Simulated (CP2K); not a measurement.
# GeS (germanium sulfide) at PBE/TZV2P-MOLOPT-PBE-GTH (core potential)

What is the energy change on altering one bond length of GeS (germanium sulfide) at PBE/TZV2P-MOLOPT-PBE-GTH (core potential)? 

The results are computed with CP2K 2026.2.

2 further runs of the same task are left out: 2 that didn't finish.

## 1. The molecule

GeS has 2 atoms, charge 0, and is taken as a singlet. As SMILES, `[S+]#[Ge-]`. The bond length is the measured one.

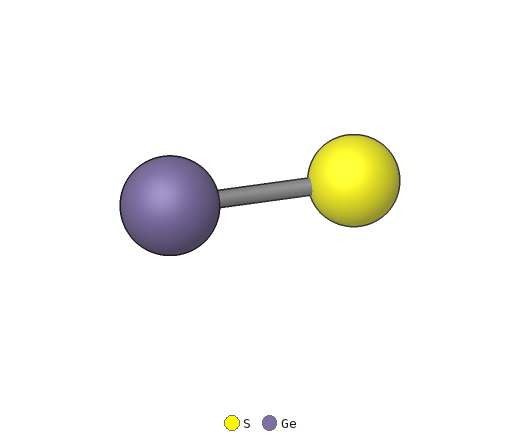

Viewed from a chosen angle; sulfur yellow, germanium purple.

## 2. The energy at PBE/TZV2P-MOLOPT-PBE-GTH (core potential)

File job.inp:

```
&global
   project job
   run_type ENERGY
   print_level MEDIUM
&end global

&force_eval
   method QUICKSTEP
   &dft
      basis_set_file_name BASIS_MOLOPT_UZH
      potential_file_name POTENTIAL_UZH
      charge 0
      multiplicity 1
      &qs
         method GPW
         eps_default 1.0E-10
      &end qs
      &mgrid
         cutoff 400
         rel_cutoff 50
         ngrids 4
      &end mgrid
      &poisson
         periodic NONE
         poisson_solver WAVELET
      &end poisson
      &scf
         scf_guess ATOMIC
         eps_scf 1.0E-06
         max_scf 150
         added_mos 10
         &diagonalization
            algorithm STANDARD
         &end diagonalization
         &mixing
            method BROYDEN_MIXING
            alpha 0.3
            nbuffer 4
         &end mixing
      &end scf
      &xc
         &xc_functional PBE
         &end xc_functional
      &end xc
      &print
         &moments
            periodic F
            reference COM
            max_moment 1
         &end moments
         &mo ON
            energies T
            occupation_numbers T
            ndigits 6
            &each
               qs_scf 0
            &end each
            add_last NUMERIC
         &end mo
         &hirshfeld OFF
         &end hirshfeld
      &end print
   &end dft
   &subsys
      &cell
         abc [angstrom] 12 12 12
         periodic NONE
      &end cell
      &coord
         UNIT bohr
         S      0.0000000     0.0000000     0.0000000
         Ge     0.0000000     0.0000000     3.8022915
      &end coord
      &topology
         &center_coordinates
         &end center_coordinates
      &end topology
      &kind S
         basis_set TZV2P-MOLOPT-PBE-GTH-q6
         potential GTH-PBE-q6
      &end kind
      &kind Ge
         basis_set TZV2P-MOLOPT-PBE-GTH-q4
         potential GTH-PBE-q4
      &end kind
   &end subsys
&end force_eval
```

On the command line:

```bash
$ OMP_NUM_THREADS=1 cp2k.psmp -i job.inp -o job.out
```

The log of the run:

```text
CP2K| version string:                                       CP2K version 2026.2
 CP2K| Input file name                                                   job.inp

 GLOBAL| Basis set file name                                    BASIS_MOLOPT_UZH
 GLOBAL| Potential file name                                       POTENTIAL_UZH
 GLOBAL| Coordinate file name                                      __STD_INPUT__
 GLOBAL| Method name                                                        CP2K
 GLOBAL| Project name                                                        job
 GLOBAL| Run type                                                         ENERGY
 GLOBAL| FFT library                                                       FFTW3
 GLOBAL| Diagonalization library                                       ScaLAPACK
 GLOBAL| Global print level                                               MEDIUM
 GLOBAL| Total number of message passing processes                             1
 GLOBAL| Number of threads for this process                                    1
 GLOBAL| CPU model name                                                  UNKNOWN

 CELL| Volume [angstrom^3]:                                          1728.000000
 CELL| Vector a [angstrom]:      12.000     0.000     0.000   |a| =    12.000000
 CELL| Vector b [angstrom]:       0.000    12.000     0.000   |b| =    12.000000
 CELL| Vector c [angstrom]:       0.000     0.000    12.000   |c| =    12.000000
 CELL| Angle (b,c), alpha [degree]:                                    90.000000
 CELL| Angle (a,c), beta  [degree]:                                    90.000000
 CELL| Angle (a,b), gamma [degree]:                                    90.000000
 CELL| Numerically orthorhombic:                                             YES
 CELL| Periodicity                                                          NONE

 GENERATE|  Preliminary Number of Bonds generated:                             0
 GENERATE|  Achieved consistency in connectivity generation.

 DFT| Spin restricted Kohn-Sham (RKS) calculation                            RKS
 DFT| Multiplicity                                                             1
 DFT| Number of spin states                                                    1
 DFT| Charge                                                                   0
 DFT| Self-interaction correction (SIC)                                       NO
 DFT| Cutoffs: density                                              1.000000E-10
 DFT|          gradient                                             1.000000E-10
 DFT|          tau                                                  1.000000E-10
 DFT|          cutoff_smoothing_range                               0.000000E+00
 DFT| XC density smoothing                                                  NONE
 DFT| XC derivatives                                                          PW

 FUNCTIONAL| PBE:

 QS| Method:                                                                 GPW
 QS| Density plane wave grid type                        NON-SPHERICAL FULLSPACE
 QS| Number of grid levels:                                                    4
 QS| Density cutoff [a.u.]:                                                200.0
 QS| Multi grid cutoff [a.u.]: 1) grid level                               200.0
 QS|                           2) grid level                                66.7
 QS|                           3) grid level                                22.2
 QS|                           4) grid level                                 7.4
 QS| Grid level progression factor:                                          3.0
 QS| Relative density cutoff [a.u.]:                                        25.0
 QS| Interaction thresholds: eps_pgf_orb:                                1.0E-05
 QS|                         eps_filter_matrix:                          0.0E+00
 QS|                         eps_core_charge:                            1.0E-12
 QS|                         eps_rho_gspace:                             1.0E-10
 QS|                         eps_rho_rspace:                             1.0E-10
 QS|                         eps_gvg_rspace:                             1.0E-05
 QS|                         eps_ppl:                                    1.0E-02
 QS|                         eps_ppnl:                                   1.0E-07

 ATOMIC KIND INFORMATION

  1. Atomic kind: S                                     Number of atoms:       1

     Orbital Basis Set                                   TZV2P-MOLOPT-PBE-GTH-q6

       Number of orbital shell sets:                                           1
       Number of orbital shells:                                               9
       Number of primitive Cartesian functions:                                4
       Number of Cartesian basis functions:                                   34
       Number of spherical basis functions:                                   29
       Norm type:                                                              2

       Atomic covalent radius [Angstrom]:                                  1.020

       Atomic van der Waals radius [Angstrom]:                             1.800

     GTH Potential information for                                    GTH-PBE-q6
       Gaussian exponent of the core charge distribution:               2.832916
       Electronic configuration (s p d ...):                       2   4   0   0

  2. Atomic kind: Ge                                    Number of atoms:       1

     Orbital Basis Set                                   TZV2P-MOLOPT-PBE-GTH-q4

       Number of orbital shell sets:                                           1
       Number of orbital shells:                                               9
       Number of primitive Cartesian functions:                                4
       Number of Cartesian basis functions:                                   34
       Number of spherical basis functions:                                   29
       Norm type:                                                              2

       Atomic covalent radius [Angstrom]:                                  1.220

       Atomic van der Waals radius [Angstrom]:                             2.110

     GTH Potential information for                                    GTH-PBE-q4
       Gaussian exponent of the core charge distribution:               1.711866
       Electronic configuration (s p d ...):                       2   2   0   0

 MOLECULE KIND INFORMATION

 All atoms are their own molecule, skipping detailed information

 TOTAL NUMBERS AND MAXIMUM NUMBERS

  Total number of            - Atomic kinds:                                   2
                             - Atoms:                                          2
                             - Shell sets:                                     2
                             - Shells:                                        18
                             - Primitive Cartesian functions:                  8
                             - Cartesian basis functions:                     68
                             - Spherical basis functions:                     58

  Maximum angular momentum of- Orbital basis functions:                        3
                             - Local part of the GTH pseudopotential:          0
                             - Non-local part of the GTH pseudopotential:      4

 MODULE QUICKSTEP: ATOMIC COORDINATES IN ANGSTROM

   Atom Kind Element         X             Y             Z       Z(eff)     Mass
      1    1 S    16      6.000000      6.000000      4.993957   6.0000  32.0650
      2    2 Ge   32      6.000000      6.000000      7.006043   4.0000  72.6400

 SCF PARAMETERS         Density guess:                                    ATOMIC
                        --------------------------------------------------------
                        max_scf:                                             150
                        max_scf_history:                                       0
                        max_diis:                                              4
                        --------------------------------------------------------
                        eps_scf:                                        1.00E-06
                        eps_scf_history:                                0.00E+00
                        eps_diis:                                       1.00E-01
                        eps_eigval:                                     1.00E-05
                        --------------------------------------------------------
                        level_shift [a.u.]:                             0.000000
                        added MOs                                        10    0
                        --------------------------------------------------------
                        Mixing method:                            BROYDEN_MIXING
                                                charge density mixing in g-space
                        --------------------------------------------------------
                        No outer SCF

 PW_GRID| Information for grid number                                          1
 PW_GRID| Cutoff [a.u.]                                                    200.0
 PW_GRID| spherical cutoff:                                                   NO
 PW_GRID|   Bounds   1            -75      74                Points:         150
 PW_GRID|   Bounds   2            -75      74                Points:         150
 PW_GRID|   Bounds   3            -75      74                Points:         150
 PW_GRID| Volume element (a.u.^3)  0.3455E-02     Volume (a.u.^3)     11661.1222
 PW_GRID| Grid span                                                    FULLSPACE
 [... coarser grids ...]

 POISSON| Solver                                                         WAVELET
 POISSON| Wavelet| Scaling function                                           40
 POISSON| Periodicity                                                       NONE

 Extrapolation method: initial_guess

 Atomic guess: The first density matrix is obtained in terms of atomic orbitals
               and electronic configurations assigned to each atomic kind

 [... atomic calculations of the guess ...]

 Re-scaling the density matrix to get the right number of electrons
                  # Electrons              Trace(P)               Scaling factor
                           10                10.000                        1.000

 Number of electrons:                                                         10
 Number of occupied orbitals:                                                  5
 Number of molecular orbitals:                                                15

 Number of orbital functions:                                                 58
 Number of independent orbital functions:                                     58

 SCF WAVEFUNCTION OPTIMIZATION

  Step     Update method      Time    Convergence         Total energy    Change
  ------------------------------------------------------------------------------
     1 NoMix/Diag. 0.30E+00    3.4     0.58547280       -13.9965065334 -1.40E+01
     2 Broy./Diag. 0.30E+00    3.0     0.17422852       -13.6205337954  3.76E-01
     3 Broy./Diag. 0.30E+00    3.2     0.07006880       -14.0102784034 -3.90E-01
     4 Broy./Diag. 0.30E+00    3.5     0.02520282       -14.1112047783 -1.01E-01
     5 Broy./Diag. 0.30E+00    3.5     0.02830982       -14.0964155938  1.48E-02
     6 Broy./Diag. 0.30E+00    3.7     0.00961253       -14.1211773139 -2.48E-02
     7 Broy./Diag. 0.30E+00    3.3     0.00718050       -14.1002486532  2.09E-02
     8 Broy./Diag. 0.30E+00    3.3     0.00282635       -14.1109632160 -1.07E-02
     9 Broy./Diag. 0.30E+00    3.5     0.00052692       -14.1121411269 -1.18E-03
    10 Broy./Diag. 0.30E+00    3.5     0.00029196       -14.1133046513 -1.16E-03
    11 Broy./Diag. 0.30E+00    3.5     0.00025912       -14.1131083362  1.96E-04
    12 Broy./Diag. 0.30E+00    3.4     0.00019186       -14.1124301491  6.78E-04
    13 Broy./Diag. 0.30E+00    3.3     0.00032866       -14.1124479050 -1.78E-05
    14 Broy./Diag. 0.30E+00    3.4     0.00005067       -14.1125293559 -8.15E-05
    15 Broy./Diag. 0.30E+00    3.4     0.00001795       -14.1125314373 -2.08E-06
    16 Broy./Diag. 0.30E+00    3.5     0.00003912       -14.1124973225  3.41E-05
    17 Broy./Diag. 0.30E+00    3.5     0.00003315       -14.1125180651 -2.07E-05
    18 Broy./Diag. 0.30E+00    3.5     0.00002122       -14.1125567508 -3.87E-05
    19 Broy./Diag. 0.30E+00    3.4     0.00001619       -14.1125620364 -5.29E-06
    20 Broy./Diag. 0.30E+00    3.3     0.00000584       -14.1125552614  6.78E-06
    21 Broy./Diag. 0.30E+00    3.1     0.00000633       -14.1125594163 -4.15E-06
    22 Broy./Diag. 0.30E+00    3.1     0.00001187       -14.1125675145 -8.10E-06
    23 Broy./Diag. 0.30E+00    3.1     0.00000172       -14.1125661897  1.32E-06
    24 Broy./Diag. 0.30E+00    3.3     0.00000149       -14.1125615138  4.68E-06
    25 Broy./Diag. 0.30E+00    3.4     0.00000137       -14.1125610465  4.67E-07
    26 Broy./Diag. 0.30E+00    3.5     0.00000103       -14.1125633339 -2.29E-06
    27 Broy./Diag. 0.30E+00    3.5     0.00000070       -14.1125635942 -2.60E-07

  *** SCF run converged in    27 steps ***

  Electronic density on regular grids:        -10.0000000000       -0.0000000000
  Core density on regular grids:                9.9999999980       -0.0000000020
  Total charge density on r-space grids:       -0.0000000020
  Total charge density g-space grids:          -0.0000000020

  Overlap energy of the core charge distribution:               0.00000017559332
  Self energy of the core charge distribution:                -32.52444460030405
  Core Hamiltonian energy:                                      7.17949707980353
  Hartree energy:                                              14.52518231110463
  Exchange-correlation energy:                                 -3.29279856034872

  Total energy:                                               -14.11256359415129

 MO| EIGENVALUES AND OCCUPATION NUMBERS
 MO|
 MO|  Index      Eigenvalue [a.u.]        Eigenvalue [eV]             Occupation
 MO|      1              -0.644325             -17.532972               2.000000
 MO|      2              -0.425574             -11.580457               2.000000
 MO|      3              -0.252090              -6.859713               2.000000
 MO|      4              -0.252090              -6.859713               2.000000
 MO|      5              -0.251791              -6.851568               2.000000
 MO|      6              -0.112673              -3.066001               0.000000
 MO|      7              -0.112673              -3.066001               0.000000
 MO|      8               0.021581               0.587244               0.000000
 MO|      9               0.098235               2.673101               0.000000
 MO|     10               0.098235               2.673104               0.000000
 MO|     11               0.119050               3.239511               0.000000
 MO|     12               0.135526               3.687855               0.000000
 MO|     13               0.135526               3.687855               0.000000
 MO|     14               0.195193               5.311483               0.000000
 MO|     15               0.237963               6.475307               0.000000
 MO| Sum:                                                              10.000000
 MO| E(Fermi):           -0.251791 a.u.         -6.851568 eV
 MO| Band gap:            0.139117 a.u.          3.785567 eV

 !-----------------------------------------------------------------------------!
                     Mulliken Population Analysis

 #  Atom  Element  Kind  Atomic population                           Net charge
       1     S        1          6.304515                             -0.304515
       2     Ge       2          3.695485                              0.304515
 # Total charge                             10.000000                 -0.000000

 !-----------------------------------------------------------------------------!

 ELECTRIC/MAGNETIC MOMENTS
  Reference Point [Bohr]             11.33835680     11.33835680     12.07508369
  Charges
    Electronic=    -10.00000000    Core=    10.00000000    Total=     0.00000000
  Dipoles are based on the traditional operator.
  Dipole moment [Debye]
    X= -0.2813923E-07 Y= -0.2813921E-07 Z=  0.1951825E+01  Total=      1.9518250

 ENERGY| Total FORCE_EVAL ( QS ) energy [hartree]            -14.112563594151293

 MEMORY| Estimated peak process memory [MiB]                                1781

 -------------------------------------------------------------------------------
 ----                             MULTIGRID INFO                            ----
 -------------------------------------------------------------------------------
 count for grid        1:           7505          cutoff [a.u.]          200.00
 count for grid        2:           8227          cutoff [a.u.]           66.67
 count for grid        3:           3933          cutoff [a.u.]           22.22
 count for grid        4:           1407          cutoff [a.u.]            7.41
 total gridlevel count  :          21072

 -------------------------------------------------------------------------------
 -                                                                             -
 -                                T I M I N G                                  -
 -                                                                             -
 -------------------------------------------------------------------------------
 SUBROUTINE                       CALLS  ASD         SELF TIME        TOTAL TIME
                                MAXIMUM       AVERAGE  MAXIMUM  AVERAGE  MAXIMUM
 CP2K                                 1  1.0    0.180    0.180   93.669   93.669
 qs_energies                          1  2.0    0.000    0.000   92.482   92.482
 scf_env_do_scf                       1  3.0    0.000    0.000   91.515   91.515
 scf_env_do_scf_inner_loop           27  4.0    0.003    0.003   91.515   91.515
 qs_ks_update_qs_env                 27  5.0    0.000    0.000   75.139   75.139
 rebuild_ks_matrix                   27  6.0    0.000    0.000   75.137   75.137
 qs_ks_build_kohn_sham_matrix        27  7.0    0.004    0.004   75.137   75.137
 fft_wrap_pw1pw2                    545  9.9    0.011    0.011   51.959   51.959
 fft_wrap_pw1pw2_200                380 11.1    5.597    5.597   50.349   50.349
 qs_vxc_create                       27  8.0    0.001    0.001   43.072   43.072
 xc_vxc_pw_create                    27  9.0    0.475    0.475   43.072   43.072
 xc_rho_set_and_dset_create          27 10.0    0.331    0.331   24.444   24.444
 xc_pw_derive                       162 11.0    0.002    0.002   23.963   23.963
 fft3d_s                            546 11.9   23.366   23.366   23.376   23.376
 pw_poisson_solve                    27  8.0    1.488    1.488   23.146   23.146
 -------------------------------------------------------------------------------

 -------------------------------------------------------------------------------
```

Run time: 94 s. Hardware: 1 thread of Arm Neoverse V1, shared host; peak memory 1.8 GiB.

[end of part 1 of 2]
